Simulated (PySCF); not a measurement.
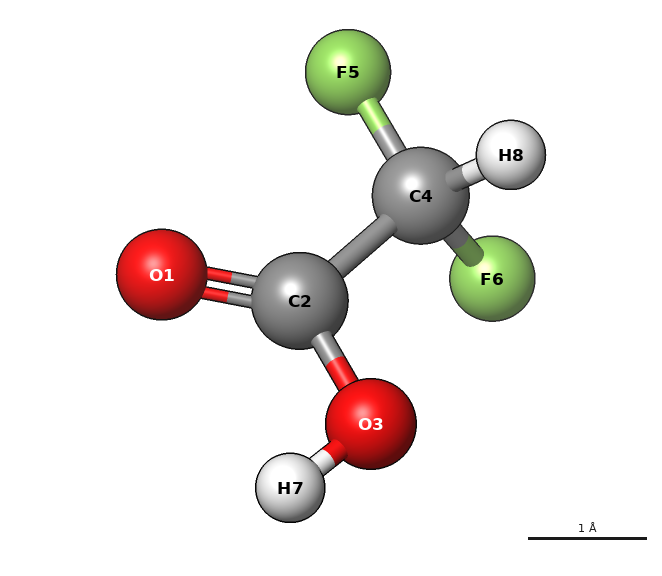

Atoms carry their numbers in the input. The geometry was computed by an optimisation with PBE0-D3(BJ)/def2-SVP. No frequency run is at hand to confirm it as a minimum.

Which atoms are bonded, and how long are the bonds?

```tsv
bond	length (Å)	order
O1–C2	1.195	double
C2–O3	1.331	single
C2–C4	1.531	single
O3–H7	0.970	single
C4–F5	1.334	single
C4–F6	1.348	single
C4–H8	1.105	single
```

Cost: the PBE0-D3(BJ)/def2-SVP geometry optimisation behind this (8 atoms in its input) took 16 s of wall time on one thread of Arm Neoverse V2, with a peak memory of 0.38 GiB. The host was shared, so the time is rough.
